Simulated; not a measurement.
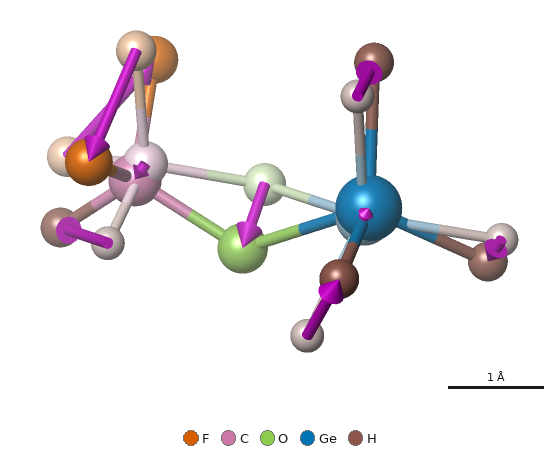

This is a relaxation of CH₄F₂GeO (coarse preliminary run). The starting structure is drawn faded, the final one solid; purple arrows show the displacements, at their true length. The two geometries are superimposed by the best rigid fit.

A ball-and-stick model, seen at a tilt.

The start comes from a force field.

All numbers below come from an electronic-structure code, RKS PBE-D4/def2-SVP. Settings: force threshold 0.03 eV/Å; at most 200 steps.

What did the optimiser do to the structure, and how much energy did it gain?

An F atom moves most after the best rigid fit: 1.51 Å. By element the largest moves are F 1.51 Å, H 1.41 Å, O 0.79 Å, C 0.20 Å, Ge 0.14 Å. Some distances before and after: C–F 1.445 → 1.373 Å, Ge–H 1.615 → 1.545 Å, Ge–H 1.519 → 1.543 Å, Ge–H 1.568 → 1.546 Å. Bond angles that change, for instance: C–O–Ge 109.0° → 119.1°, O–Ge–H 111.1° → 101.7°, F–C–O 107.5° → 111.8°. Among other motions, groups turn about C–O by about 115°, Ge–O by about 25°. Over 23 accepted moves (26 points after the start) the energy falls by 0.445 eV. Largest force component: 2 eV/Å at the start, 0.0058 eV/Å at the end. The line search rejected the trial steps at points 3, 10, 23 of the run, counted from 0. The forces were under the threshold at step 11 (counted from 0), but the run went on from there. Cost: 30 s on 4 threads of Arm Neoverse V2, with other jobs on the host.
